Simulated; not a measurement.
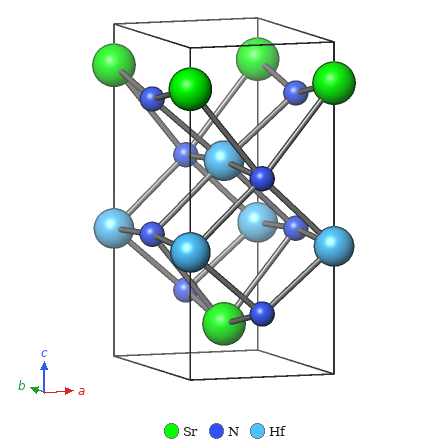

System: SrHfN₂, space group Pmmn (No. 59) (cell built by us, not taken from a database). The picture shows the cell.

Input file:
```
crystal:
  lattice:
    - [3.3088585597, 0.0, 0.0]
    - [0.0, 4.8012788659, 0.0]
    - [0.0, 0.0, 7.2303900857]
  atoms:
    - { symbol: Sr, position: [0.0, 0.0, 0.8759168363] }
    - { symbol: "N", position: [0.0, 0.5, 0.8102405682] }
    - { symbol: Sr, position: [0.5, 0.5, 0.1240831637] }
    - { symbol: "N", position: [0.5, 0.0, 0.1897594318] }
    - { symbol: Hf, position: [0.0, 0.0, 0.3843627682] }
    - { symbol: "N", position: [0.0, 0.5, 0.4028943662] }
    - { symbol: Hf, position: [0.5, 0.5, 0.6156372318] }
    - { symbol: "N", position: [0.5, 0.0, 0.5971056338] }
kpoints:
  mp_grid: { grid: [6, 4, 4] }
hamiltonian:
  xc: r2scan
scf:
  occupations: { method: fixed }
dielectric: {}
```

Command:
```bash
dft run input.yaml --threads 2 --pin off --max-ram 29491MiB --backend cpu --events-out ev --progress --plain --runs-dir out
```

How it was computed, with an electronic-structure code: Born effective charges by linear response at the zone centre, in units of the proton charge, Cartesian axes of the given cell; DFT, r2SCAN, plane waves, PAW. Level: r2SCAN, no spin polarisation.

- periodic directions: 3
- potentials: PAW
- wave cutoff: 500 eV
- k mesh: 6×4×4

Predict the mean Born effective charge of each atom. The cases: Sr 1; N 1; Sr 2; N 2; Hf 1; N 3; Hf 2; N 4.

Hf 1 and Hf 2 share the largest size, 5.11 e, and the charges add up to 0.00 e. Hf 1 and Hf 2 are equally anisotropic; for Hf 1: its diagonal components run from 3.24 to 6.79 e.

| atom | mean Born effective charge (e) | Born charge xx (e) | Born charge zz (e) |
| --- | --- | --- | --- |
| Sr 1 | 2.77 | 2.410 | 3.193 |
| N 1 | −4.02 | −5.241 | −3.580 |
| Sr 2 | 2.77 | 2.410 | 3.193 |
| N 2 | −4.02 | −5.241 | −3.580 |
| Hf 1 | 5.11 | 6.792 | 3.240 |
| N 3 | −3.87 | −3.961 | −2.852 |
| Hf 2 | 5.11 | 6.792 | 3.240 |
| N 4 | −3.87 | −3.961 | −2.852 |

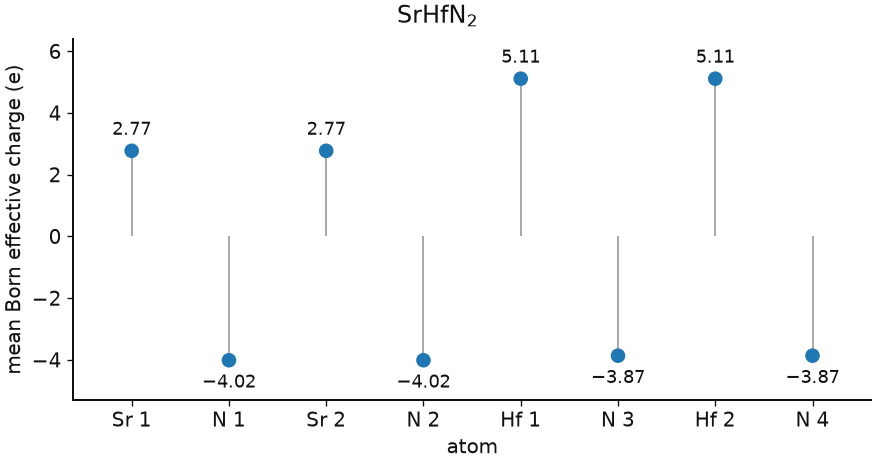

Cost: the run behind this (8 atoms in its input) took 6.1 min (wall time) on 2 threads of AMD EPYC 7R13 (Zen 3), with a peak memory of 2.7 GiB. The host was shared with other jobs. The program was a development build.
